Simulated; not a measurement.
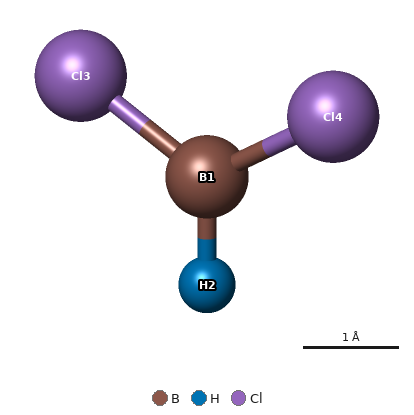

*The input geometry (ball-and-stick view, seen at a tilt; atoms are numbered from 1 in the order of the input).*

Molecular dynamics, with input and output: BHCl2 (part 1 of 2)

System: BHCl2.
Method: RKS B3LYP/6-31G.

It belongs to a series of runs on one base structure; here: dynamics from the start. Figures and captions count atoms from 1; the log counts them from 0 in places.

### The input
```yaml
crystal:
  periodic: [false, false, false]
  atoms:
    - { symbol: B, position_ang: [0.0, 0.0, -0.022254] }
    - { symbol: H, position_ang: [0.0, 0.0, 1.155343] }
    - { symbol: Cl, position_ang: [1.555705, 0.0, -0.901545] }
    - { symbol: Cl, position_ang: [-1.555705, 0.0, -0.901545] }
basis:
  gaussian: { orbitals: "6-31G" }
hamiltonian:
  xc: b3lyp
md:
  timestep: 0.25
  n_steps: 150
  ensemble: nvt_nose_hoover
  temperature: 500.0
  initial_velocities: maxwell_boltzmann
  seed: 342451
```

Machine: 1 thread of Arm Neoverse N1, 24 GiB of memory available, shared host.

Launched with:
```bash
dft run input.yaml --threads 1 --pin off --max-ram 2048MiB --backend cpu --events-out ev --progress --plain --runs-dir out
```

### What the program printed
```
Engine: dft, aarch64-unknown-linux-gnu
Functional definition: B3LYP
  parameter a0 = 0.2
  parameter ax = 0.72
  parameter ac = 0.81
  exchange = (1 - a0 - ax)*slater_x + ax*b88_x + a0*exact_x
  correlation = (1 - ac)*vwn_rpa_c + ac*lyp_c
463 factors; integrals over basis functions are off by at most 2.3e-4 eV
mean field evaluation 1: about -25738.1086 eV, gradient 1.1e1 eV
mean field evaluation 2: about -25737.9946 eV, gradient 1.3e1 eV
mean field evaluation 4: about -25738.4842 eV, gradient 2.9e-1 eV
mean field evaluation 8: about -25738.4827 eV, gradient 1.7e-4 eV
mean field -25738.48267711 eV, -945.8717922136 hartree, gradient 1.7e-5 eV, S^2 0.000000; 0 other end points of the search recorded, 0 dependent functions left out
the calculation of the forces begins
reference -25738.48286158 eV, -945.8717989926 hartree; 20, 20 occupied and 17, 17 virtual orbitals, 463 factors
md step     0: t =     0.00 fs  T =   500.0 K  F+E_penalty+E_count = -25738.48267711 eV  E_kin = 0.129260 eV  conserved = -25738.35341711 eV  (21 SCF iters)
these checks for a lower state are left out or cut short: starts, cluster_reference, orbital_swaps, neighbouring_geometries, increment
463 factors; integrals over basis functions are off by at most 2.3e-4 eV
mean field evaluation 16: about -25738.4825 eV, gradient 1.1e-4 eV
mean field -25738.48249431 eV, -945.8717854957 hartree, gradient 7.9e-6 eV, S^2 0.000000; 0 other end points of the search recorded, 0 dependent functions left out
the calculation of the forces begins
reference -25738.48267886 eV, -945.8717922778 hartree; 20, 20 occupied and 17, 17 virtual orbitals, 463 factors
md step     1: t =     0.25 fs  T =   499.3 K  F+E_penalty+E_count = -25738.48249431 eV  E_kin = 0.129077 eV  conserved = -25738.35341683 eV  (20 SCF iters)
[... from here on the SCF iterations and repeated set-up lines of each step are left out, up to the last step ...]
md step     2: t =     0.50 fs  T =   497.2 K  F+E_penalty+E_count = -25738.48194255 eV  E_kin = 0.128526 eV  conserved = -25738.35341636 eV  (19 SCF iters)
md step     3: t =     0.75 fs  T =   493.6 K  F+E_penalty+E_count = -25738.48102890 eV  E_kin = 0.127613 eV  conserved = -25738.35341565 eV  (20 SCF iters)
md step     4: t =     1.00 fs  T =   488.7 K  F+E_penalty+E_count = -25738.47976412 eV  E_kin = 0.126349 eV  conserved = -25738.35341473 eV  (20 SCF iters)
md step     5: t =     1.25 fs  T =   482.6 K  F+E_penalty+E_count = -25738.47816238 eV  E_kin = 0.124749 eV  conserved = -25738.35341361 eV  (20 SCF iters)
md step     6: t =     1.50 fs  T =   475.1 K  F+E_penalty+E_count = -25738.47624100 eV  E_kin = 0.122829 eV  conserved = -25738.35341231 eV  (20 SCF iters)
md step     7: t =     1.75 fs  T =   466.5 K  F+E_penalty+E_count = -25738.47402012 eV  E_kin = 0.120610 eV  conserved = -25738.35341086 eV  (20 SCF iters)
md step     8: t =     2.00 fs  T =   456.9 K  F+E_penalty+E_count = -25738.47152222 eV  E_kin = 0.118114 eV  conserved = -25738.35340929 eV  (20 SCF iters)
md step     9: t =     2.25 fs  T =   446.3 K  F+E_penalty+E_count = -25738.46877166 eV  E_kin = 0.115365 eV  conserved = -25738.35340765 eV  (20 SCF iters)
md step    10: t =     2.50 fs  T =   434.7 K  F+E_penalty+E_count = -25738.46579410 eV  E_kin = 0.112390 eV  conserved = -25738.35340595 eV  (20 SCF iters)
md step    11: t =     2.75 fs  T =   422.5 K  F+E_penalty+E_count = -25738.46261608 eV  E_kin = 0.109214 eV  conserved = -25738.35340430 eV  (17 SCF iters)
md step    12: t =     3.00 fs  T =   409.5 K  F+E_penalty+E_count = -25738.45926426 eV  E_kin = 0.105865 eV  conserved = -25738.35340264 eV  (17 SCF iters)
md step    13: t =     3.25 fs  T =   396.0 K  F+E_penalty+E_count = -25738.45576521 eV  E_kin = 0.102369 eV  conserved = -25738.35340102 eV  (17 SCF iters)
md step    14: t =     3.50 fs  T =   382.0 K  F+E_penalty+E_count = -25738.45214487 eV  E_kin = 0.098751 eV  conserved = -25738.35339945 eV  (17 SCF iters)
md step    15: t =     3.75 fs  T =   367.6 K  F+E_penalty+E_count = -25738.44842814 eV  E_kin = 0.095038 eV  conserved = -25738.35339796 eV  (17 SCF iters)
md step    16: t =     4.00 fs  T =   353.0 K  F+E_penalty+E_count = -25738.44463865 eV  E_kin = 0.091251 eV  conserved = -25738.35339650 eV  (17 SCF iters)
md step    17: t =     4.25 fs  T =   338.1 K  F+E_penalty+E_count = -25738.44079887 eV  E_kin = 0.087415 eV  conserved = -25738.35339528 eV  (17 SCF iters)
md step    18: t =     4.50 fs  T =   323.2 K  F+E_penalty+E_count = -25738.43692933 eV  E_kin = 0.083549 eV  conserved = -25738.35339405 eV  (17 SCF iters)
md step    19: t =     4.75 fs  T =   308.2 K  F+E_penalty+E_count = -25738.43304952 eV  E_kin = 0.079673 eV  conserved = -25738.35339301 eV  (17 SCF iters)
md step    20: t =     5.00 fs  T =   293.2 K  F+E_penalty+E_count = -25738.42917718 eV  E_kin = 0.075804 eV  conserved = -25738.35339194 eV  (17 SCF iters)
md step    21: t =     5.25 fs  T =   278.4 K  F+E_penalty+E_count = -25738.42532916 eV  E_kin = 0.071960 eV  conserved = -25738.35339094 eV  (17 SCF iters)
md step    22: t =     5.50 fs  T =   263.6 K  F+E_penalty+E_count = -25738.42152124 eV  E_kin = 0.068157 eV  conserved = -25738.35338997 eV  (21 SCF iters)
md step    23: t =     5.75 fs  T =   249.1 K  F+E_penalty+E_count = -25738.41776855 eV  E_kin = 0.064408 eV  conserved = -25738.35338905 eV  (17 SCF iters)
md step    24: t =     6.00 fs  T =   234.9 K  F+E_penalty+E_count = -25738.41408577 eV  E_kin = 0.060730 eV  conserved = -25738.35338812 eV  (17 SCF iters)
md step    25: t =     6.25 fs  T =   221.0 K  F+E_penalty+E_count = -25738.41048748 eV  E_kin = 0.057137 eV  conserved = -25738.35338718 eV  (17 SCF iters)
md step    26: t =     6.50 fs  T =   207.5 K  F+E_penalty+E_count = -25738.40698834 eV  E_kin = 0.053643 eV  conserved = -25738.35338624 eV  (16 SCF iters)
md step    27: t =     6.75 fs  T =   194.4 K  F+E_penalty+E_count = -25738.40360327 eV  E_kin = 0.050263 eV  conserved = -25738.35338527 eV  (16 SCF iters)
md step    28: t =     7.00 fs  T =   181.9 K  F+E_penalty+E_count = -25738.40034754 eV  E_kin = 0.047012 eV  conserved = -25738.35338428 eV  (17 SCF iters)
md step    29: t =     7.25 fs  T =   169.8 K  F+E_penalty+E_count = -25738.39723677 eV  E_kin = 0.043907 eV  conserved = -25738.35338328 eV  (17 SCF iters)
md step    30: t =     7.50 fs  T =   158.4 K  F+E_penalty+E_count = -25738.39428681 eV  E_kin = 0.040962 eV  conserved = -25738.35338227 eV  (17 SCF iters)
md step    31: t =     7.75 fs  T =   147.7 K  F+E_penalty+E_count = -25738.39151362 eV  E_kin = 0.038194 eV  conserved = -25738.35338140 eV  (17 SCF iters)
md step    32: t =     8.00 fs  T =   137.8 K  F+E_penalty+E_count = -25738.38893251 eV  E_kin = 0.035619 eV  conserved = -25738.35338046 eV  (17 SCF iters)
md step    33: t =     8.25 fs  T =   128.6 K  F+E_penalty+E_count = -25738.38655844 eV  E_kin = 0.033250 eV  conserved = -25738.35337960 eV  (17 SCF iters)
md step    34: t =     8.50 fs  T =   120.3 K  F+E_penalty+E_count = -25738.38440503 eV  E_kin = 0.031102 eV  conserved = -25738.35337884 eV  (17 SCF iters)
md step    35: t =     8.75 fs  T =   112.9 K  F+E_penalty+E_count = -25738.38248424 eV  E_kin = 0.029186 eV  conserved = -25738.35337823 eV  (17 SCF iters)
md step    36: t =     9.00 fs  T =   106.4 K  F+E_penalty+E_count = -25738.38080584 eV  E_kin = 0.027513 eV  conserved = -25738.35337777 eV  (17 SCF iters)
md step    37: t =     9.25 fs  T =   100.9 K  F+E_penalty+E_count = -25738.37937693 eV  E_kin = 0.026089 eV  conserved = -25738.35337751 eV  (17 SCF iters)
md step    38: t =     9.50 fs  T =    96.4 K  F+E_penalty+E_count = -25738.37820149 eV  E_kin = 0.024918 eV  conserved = -25738.35337735 eV  (17 SCF iters)
md step    39: t =     9.75 fs  T =    92.8 K  F+E_penalty+E_count = -25738.37728052 eV  E_kin = 0.024002 eV  conserved = -25738.35337751 eV  (17 SCF iters)
md step    40: t =    10.00 fs  T =    90.3 K  F+E_penalty+E_count = -25738.37661122 eV  E_kin = 0.023337 eV  conserved = -25738.35337789 eV  (17 SCF iters)
md step    41: t =    10.25 fs  T =    88.6 K  F+E_penalty+E_count = -25738.37618746 eV  E_kin = 0.022917 eV  conserved = -25738.35337848 eV  (16 SCF iters)
md step    42: t =    10.50 fs  T =    87.9 K  F+E_penalty+E_count = -25738.37599967 eV  E_kin = 0.022734 eV  conserved = -25738.35337910 eV  (17 SCF iters)
md step    43: t =    10.75 fs  T =    88.1 K  F+E_penalty+E_count = -25738.37603577 eV  E_kin = 0.022774 eV  conserved = -25738.35338004 eV  (17 SCF iters)
md step    44: t =    11.00 fs  T =    89.1 K  F+E_penalty+E_count = -25738.37628071 eV  E_kin = 0.023023 eV  conserved = -25738.35338110 eV  (17 SCF iters)
md step    45: t =    11.25 fs  T =    90.8 K  F+E_penalty+E_count = -25738.37671761 eV  E_kin = 0.023465 eV  conserved = -25738.35338224 eV  (17 SCF iters)
md step    46: t =    11.50 fs  T =    93.1 K  F+E_penalty+E_count = -25738.37732830 eV  E_kin = 0.024081 eV  conserved = -25738.35338343 eV  (17 SCF iters)
md step    47: t =    11.75 fs  T =    96.1 K  F+E_penalty+E_count = -25738.37809393 eV  E_kin = 0.024852 eV  conserved = -25738.35338462 eV  (21 SCF iters)
md step    48: t =    12.00 fs  T =    99.6 K  F+E_penalty+E_count = -25738.37899568 eV  E_kin = 0.025760 eV  conserved = -25738.35338576 eV  (17 SCF iters)
md step    49: t =    12.25 fs  T =   103.6 K  F+E_penalty+E_count = -25738.38001538 eV  E_kin = 0.026786 eV  conserved = -25738.35338684 eV  (17 SCF iters)
md step    50: t =    12.50 fs  T =   108.0 K  F+E_penalty+E_count = -25738.38113603 eV  E_kin = 0.027914 eV  conserved = -25738.35338782 eV  (17 SCF iters)
md step    51: t =    12.75 fs  T =   112.7 K  F+E_penalty+E_count = -25738.38234227 eV  E_kin = 0.029128 eV  conserved = -25738.35338868 eV  (17 SCF iters)
md step    52: t =    13.00 fs  T =   117.7 K  F+E_penalty+E_count = -25738.38362066 eV  E_kin = 0.030415 eV  conserved = -25738.35338940 eV  (17 SCF iters)
md step    53: t =    13.25 fs  T =   122.9 K  F+E_penalty+E_count = -25738.38495988 eV  E_kin = 0.031764 eV  conserved = -25738.35339000 eV  (17 SCF iters)
md step    54: t =    13.50 fs  T =   128.3 K  F+E_penalty+E_count = -25738.38635072 eV  E_kin = 0.033166 eV  conserved = -25738.35339045 eV  (17 SCF iters)
md step    55: t =    13.75 fs  T =   133.9 K  F+E_penalty+E_count = -25738.38778606 eV  E_kin = 0.034613 eV  conserved = -25738.35339080 eV  (17 SCF iters)
md step    56: t =    14.00 fs  T =   139.6 K  F+E_penalty+E_count = -25738.38926056 eV  E_kin = 0.036100 eV  conserved = -25738.35339106 eV  (17 SCF iters)
md step    57: t =    14.25 fs  T =   145.5 K  F+E_penalty+E_count = -25738.39077036 eV  E_kin = 0.037623 eV  conserved = -25738.35339126 eV  (17 SCF iters)
md step    58: t =    14.50 fs  T =   151.6 K  F+E_penalty+E_count = -25738.39231272 eV  E_kin = 0.039180 eV  conserved = -25738.35339141 eV  (17 SCF iters)
md step    59: t =    14.75 fs  T =   157.7 K  F+E_penalty+E_count = -25738.39388558 eV  E_kin = 0.040768 eV  conserved = -25738.35339154 eV  (17 SCF iters)
md step    60: t =    15.00 fs  T =   164.0 K  F+E_penalty+E_count = -25738.39548711 eV  E_kin = 0.042386 eV  conserved = -25738.35339169 eV  (17 SCF iters)
md step    61: t =    15.25 fs  T =   170.3 K  F+E_penalty+E_count = -25738.39711524 eV  E_kin = 0.044031 eV  conserved = -25738.35339187 eV  (17 SCF iters)
md step    62: t =    15.50 fs  T =   176.8 K  F+E_penalty+E_count = -25738.39876741 eV  E_kin = 0.045701 eV  conserved = -25738.35339216 eV  (17 SCF iters)
md step    63: t =    15.75 fs  T =   183.3 K  F+E_penalty+E_count = -25738.40043993 eV  E_kin = 0.047393 eV  conserved = -25738.35339246 eV  (17 SCF iters)
md step    64: t =    16.00 fs  T =   189.9 K  F+E_penalty+E_count = -25738.40212817 eV  E_kin = 0.049102 eV  conserved = -25738.35339284 eV  (17 SCF iters)
md step    65: t =    16.25 fs  T =   196.6 K  F+E_penalty+E_count = -25738.40382609 eV  E_kin = 0.050821 eV  conserved = -25738.35339331 eV  (17 SCF iters)
md step    66: t =    16.50 fs  T =   203.2 K  F+E_penalty+E_count = -25738.40552637 eV  E_kin = 0.052544 eV  conserved = -25738.35339384 eV  (17 SCF iters)
md step    67: t =    16.75 fs  T =   209.9 K  F+E_penalty+E_count = -25738.40722043 eV  E_kin = 0.054261 eV  conserved = -25738.35339445 eV  (17 SCF iters)
md step    68: t =    17.00 fs  T =   216.5 K  F+E_penalty+E_count = -25738.40889858 eV  E_kin = 0.055964 eV  conserved = -25738.35339505 eV  (17 SCF iters)
md step    69: t =    17.25 fs  T =   223.0 K  F+E_penalty+E_count = -25738.41055049 eV  E_kin = 0.057642 eV  conserved = -25738.35339572 eV  (17 SCF iters)
md step    70: t =    17.50 fs  T =   229.3 K  F+E_penalty+E_count = -25738.41216541 eV  E_kin = 0.059284 eV  conserved = -25738.35339649 eV  (17 SCF iters)
md step    71: t =    17.75 fs  T =   235.5 K  F+E_penalty+E_count = -25738.41373237 eV  E_kin = 0.060879 eV  conserved = -25738.35339713 eV  (17 SCF iters)
md step    72: t =    18.00 fs  T =   241.4 K  F+E_penalty+E_count = -25738.41524121 eV  E_kin = 0.062417 eV  conserved = -25738.35339770 eV  (21 SCF iters)
md step    73: t =    18.25 fs  T =   247.1 K  F+E_penalty+E_count = -25738.41668270 eV  E_kin = 0.063889 eV  conserved = -25738.35339819 eV  (17 SCF iters)
md step    74: t =    18.50 fs  T =   252.5 K  F+E_penalty+E_count = -25738.41804905 eV  E_kin = 0.065288 eV  conserved = -25738.35339855 eV  (17 SCF iters)
md step    75: t =    18.75 fs  T =   257.6 K  F+E_penalty+E_count = -25738.41933442 eV  E_kin = 0.066606 eV  conserved = -25738.35339877 eV  (17 SCF iters)
md step    76: t =    19.00 fs  T =   262.4 K  F+E_penalty+E_count = -25738.42053522 eV  E_kin = 0.067842 eV  conserved = -25738.35339883 eV  (17 SCF iters)
md step    77: t =    19.25 fs  T =   266.9 K  F+E_penalty+E_count = -25738.42165027 eV  E_kin = 0.068992 eV  conserved = -25738.35339862 eV  (17 SCF iters)
md step    78: t =    19.50 fs  T =   271.0 K  F+E_penalty+E_count = -25738.42268135 eV  E_kin = 0.070060 eV  conserved = -25738.35339836 eV  (17 SCF iters)
md step    79: t =    19.75 fs  T =   274.8 K  F+E_penalty+E_count = -25738.42363254 eV  E_kin = 0.071049 eV  conserved = -25738.35339795 eV  (17 SCF iters)
md step    80: t =    20.00 fs  T =   278.4 K  F+E_penalty+E_count = -25738.42451048 eV  E_kin = 0.071966 eV  conserved = -25738.35339741 eV  (17 SCF iters)
md step    81: t =    20.25 fs  T =   281.7 K  F+E_penalty+E_count = -25738.42532395 eV  E_kin = 0.072820 eV  conserved = -25738.35339676 eV  (17 SCF iters)
md step    82: t =    20.50 fs  T =   284.8 K  F+E_penalty+E_count = -25738.42608349 eV  E_kin = 0.073620 eV  conserved = -25738.35339609 eV  (17 SCF iters)
md step    83: t =    20.75 fs  T =   287.7 K  F+E_penalty+E_count = -25738.42680066 eV  E_kin = 0.074379 eV  conserved = -25738.35339534 eV  (17 SCF iters)
md step    84: t =    21.00 fs  T =   290.5 K  F+E_penalty+E_count = -25738.42748767 eV  E_kin = 0.075109 eV  conserved = -25738.35339461 eV  (17 SCF iters)
md step    85: t =    21.25 fs  T =   293.3 K  F+E_penalty+E_count = -25738.42815670 eV  E_kin = 0.075821 eV  conserved = -25738.35339410 eV  (17 SCF iters)
md step    86: t =    21.50 fs  T =   296.0 K  F+E_penalty+E_count = -25738.42881861 eV  E_kin = 0.076527 eV  conserved = -25738.35339352 eV  (17 SCF iters)
md step    87: t =    21.75 fs  T =   298.8 K  F+E_penalty+E_count = -25738.42948328 eV  E_kin = 0.077237 eV  conserved = -25738.35339307 eV  (16 SCF iters)
md step    88: t =    22.00 fs  T =   301.6 K  F+E_penalty+E_count = -25738.43015849 eV  E_kin = 0.077957 eV  conserved = -25738.35339283 eV  (16 SCF iters)
md step    89: t =    22.25 fs  T =   304.4 K  F+E_penalty+E_count = -25738.43084940 eV  E_kin = 0.078694 eV  conserved = -25738.35339271 eV  (17 SCF iters)
md step    90: t =    22.50 fs  T =   307.3 K  F+E_penalty+E_count = -25738.43155856 eV  E_kin = 0.079450 eV  conserved = -25738.35339272 eV  (17 SCF iters)
md step    91: t =    22.75 fs  T =   310.3 K  F+E_penalty+E_count = -25738.43228570 eV  E_kin = 0.080225 eV  conserved = -25738.35339289 eV  (17 SCF iters)
md step    92: t =    23.00 fs  T =   313.4 K  F+E_penalty+E_count = -25738.43302777 eV  E_kin = 0.081015 eV  conserved = -25738.35339325 eV  (17 SCF iters)
md step    93: t =    23.25 fs  T =   316.5 K  F+E_penalty+E_count = -25738.43377905 eV  E_kin = 0.081815 eV  conserved = -25738.35339380 eV  (17 SCF iters)
md step    94: t =    23.50 fs  T =   319.6 K  F+E_penalty+E_count = -25738.43453149 eV  E_kin = 0.082618 eV  conserved = -25738.35339446 eV  (17 SCF iters)
md step    95: t =    23.75 fs  T =   322.7 K  F+E_penalty+E_count = -25738.43527524 eV  E_kin = 0.083412 eV  conserved = -25738.35339520 eV  (20 SCF iters)
md step    96: t =    24.00 fs  T =   325.7 K  F+E_penalty+E_count = -25738.43599913 eV  E_kin = 0.084187 eV  conserved = -25738.35339599 eV  (20 SCF iters)
md step    97: t =    24.25 fs  T =   328.5 K  F+E_penalty+E_count = -25738.43669117 eV  E_kin = 0.084931 eV  conserved = -25738.35339679 eV  (21 SCF iters)
md step    98: t =    24.50 fs  T =   331.2 K  F+E_penalty+E_count = -25738.43733918 eV  E_kin = 0.085632 eV  conserved = -25738.35339757 eV  (20 SCF iters)
md step    99: t =    24.75 fs  T =   333.7 K  F+E_penalty+E_count = -25738.43793121 eV  E_kin = 0.086278 eV  conserved = -25738.35339831 eV  (20 SCF iters)
md step   100: t =    25.00 fs  T =   336.0 K  F+E_penalty+E_count = -25738.43845603 eV  E_kin = 0.086858 eV  conserved = -25738.35339899 eV  (20 SCF iters)
md step   101: t =    25.25 fs  T =   337.9 K  F+E_penalty+E_count = -25738.43890346 eV  E_kin = 0.087361 eV  conserved = -25738.35339959 eV  (20 SCF iters)
md step   102: t =    25.50 fs  T =   339.5 K  F+E_penalty+E_count = -25738.43926460 eV  E_kin = 0.087779 eV  conserved = -25738.35340010 eV  (20 SCF iters)
md step   103: t =    25.75 fs  T =   340.8 K  F+E_penalty+E_count = -25738.43953196 eV  E_kin = 0.088103 eV  conserved = -25738.35340052 eV  (20 SCF iters)
md step   104: t =    26.00 fs  T =   341.7 K  F+E_penalty+E_count = -25738.43969949 eV  E_kin = 0.088329 eV  conserved = -25738.35340086 eV  (20 SCF iters)
md step   105: t =    26.25 fs  T =   342.1 K  F+E_penalty+E_count = -25738.43976247 eV  E_kin = 0.088450 eV  conserved = -25738.35340113 eV  (20 SCF iters)
md step   106: t =    26.50 fs  T =   342.2 K  F+E_penalty+E_count = -25738.43971738 eV  E_kin = 0.088464 eV  conserved = -25738.35340134 eV  (20 SCF iters)
md step   107: t =    26.75 fs  T =   341.8 K  F+E_penalty+E_count = -25738.43956169 eV  E_kin = 0.088367 eV  conserved = -25738.35340158 eV  (20 SCF iters)
md step   108: t =    27.00 fs  T =   341.0 K  F+E_penalty+E_count = -25738.43929328 eV  E_kin = 0.088158 eV  conserved = -25738.35340162 eV  (20 SCF iters)
md step   109: t =    27.25 fs  T =   339.8 K  F+E_penalty+E_count = -25738.43891093 eV  E_kin = 0.087836 eV  conserved = -25738.35340176 eV  (20 SCF iters)
md step   110: t =    27.50 fs  T =   338.1 K  F+E_penalty+E_count = -25738.43841318 eV  E_kin = 0.087398 eV  conserved = -25738.35340191 eV  (20 SCF iters)
md step   111: t =    27.75 fs  T =   335.9 K  F+E_penalty+E_count = -25738.43779856 eV  E_kin = 0.086843 eV  conserved = -25738.35340206 eV  (20 SCF iters)
md step   112: t =    28.00 fs  T =   333.3 K  F+E_penalty+E_count = -25738.43706533 eV  E_kin = 0.086170 eV  conserved = -25738.35340224 eV  (20 SCF iters)
md step   113: t =    28.25 fs  T =   330.2 K  F+E_penalty+E_count = -25738.43621131 eV  E_kin = 0.085376 eV  conserved = -25738.35340245 eV  (20 SCF iters)
md step   114: t =    28.50 fs  T =   326.7 K  F+E_penalty+E_count = -25738.43523387 eV  E_kin = 0.084458 eV  conserved = -25738.35340268 eV  (20 SCF iters)
md step   115: t =    28.75 fs  T =   322.7 K  F+E_penalty+E_count = -25738.43412995 eV  E_kin = 0.083413 eV  conserved = -25738.35340292 eV  (20 SCF iters)
md step   116: t =    29.00 fs  T =   318.1 K  F+E_penalty+E_count = -25738.43289620 eV  E_kin = 0.082238 eV  conserved = -25738.35340317 eV  (20 SCF iters)
```

Timing: the B3LYP/6-31G dynamics run behind this (4 atoms in its input) needed 3.9 min of wall time on one thread of Arm Neoverse N1. The machine was shared with other jobs. The program was a development build.
